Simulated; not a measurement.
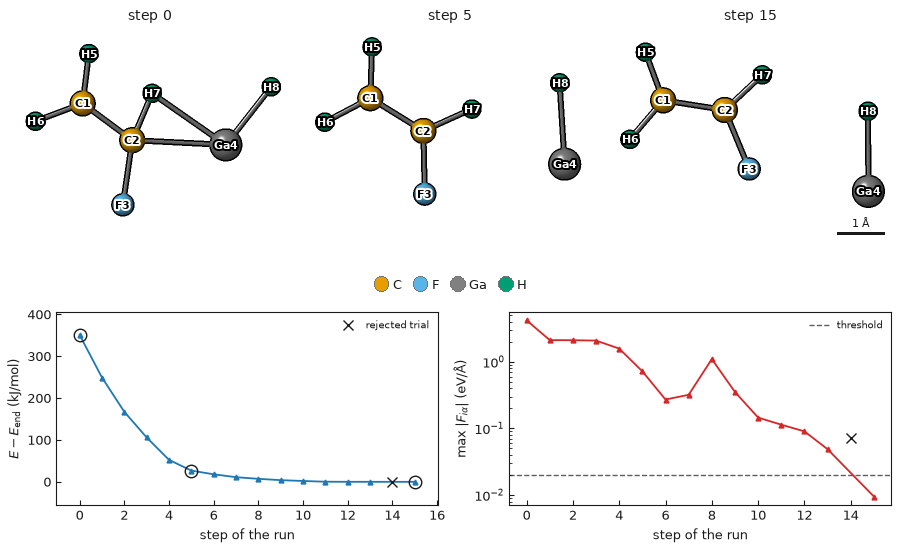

Frames of a relaxation of C2H4FGa, marked on the history of the run. A ball-and-stick model, seen face on.

The run was meant to prepare an end point of a later path (hydrogen shift) calculation, from a guessed geometry; whether the relaxed structure still is that end point isn't judged here.

Theory: RKS PBE/def2-SVP.

The input:
```yaml
crystal:
  periodic: [false, false, false]
  atoms:
    - { symbol: C, position_ang: [1.16295, 0.92995, 0.59138] }
    - { symbol: C, position_ang: [0.16253, 0.39127, -0.08093] }
    - { symbol: F, position_ang: [-0.41356, 1.13142, -1.11899] }
    - { symbol: Ga, position_ang: [-1.03539, -1.2002, -0.2957] }
    - { symbol: H, position_ang: [1.62, 0.37617, 1.39441] }
    - { symbol: H, position_ang: [1.55175, 1.91365, 0.37214] }
    - { symbol: H, position_ang: [0.42211, -0.37478, 0.64974] }
    - { symbol: H, position_ang: [-0.9729, -2.51057, 0.58476] }
basis:
  gaussian: { orbitals: def2-SVP }
hamiltonian:
  xc: pbe
relax:
  f_tol: 0.02
  max_steps: 50
```

Launched with:
```bash
dft run input.yaml --threads 2 --pin off --max-ram 3072MiB --backend cpu --events-out ev --progress --plain --runs-dir out
```

### Describe the path.

The atom that moves furthest after the best rigid fit is Ga4 (1.35 Å). Largest moves by element: Ga 1.35 Å, F 0.95 Å, H 0.93 Å, C 0.67 Å. Some distances before and after: C2–Ga4 2.003 → 3.530 Å, Ga4–H7 1.923 → 3.371 Å, Ga4–H8 1.580 → 1.717 Å, F3–Ga4 2.550 → 2.594 Å. Bonds break, among them: C2–Ga4 (2.00 → 3.53 Å). Among the angles between lasting bonds that change: F3–C2–H7 165.3° → 110.8°, C1–C2–H7 76.4° → 128.0°, C1–C2–F3 118.3° → 121.2°. The energy falls by 350.9 kJ/mol in 14 accepted moves (15 points after the start). The largest force component goes from 4.2 to 0.0095 eV/Å. The line search rejected the trial step at point 14 of the run, counted from 0. The run took 26 s on 2 threads of Intel(R) Xeon(R) Platinum 8175M CPU @ 2.50GHz (Skylake/Cascade Lake) (shared host), peak memory 0.14 GiB. From step 0 to 5: Ga4 moves most (0.93 Å), energy −324.1 kJ/mol. From step 5 to 15: F and H atoms move most (0.76 Å), energy −26.8 kJ/mol.

```
step  E − E(0), kJ/mol  largest force component, eV/Å      note
   0              0.00                         4.1983          
   1           -101.58                         2.1196          
   2           -183.52                         2.1116          
   3           -244.88                         2.0828          
   4           -298.31                         1.5798          
   5           -324.08                         0.7201          
   6           -332.86                         0.2715          
   7           -339.79                         0.3201          
   8           -343.70                         1.0995          
   9           -346.85                         0.3523          
  10           -348.85                         0.1456          
  11           -350.60                         0.1138          
  12           -350.81                         0.0904          
  13           -350.86                         0.0488          
  14           -350.83                         0.0721  rejected
  15           -350.89                         0.0095
```
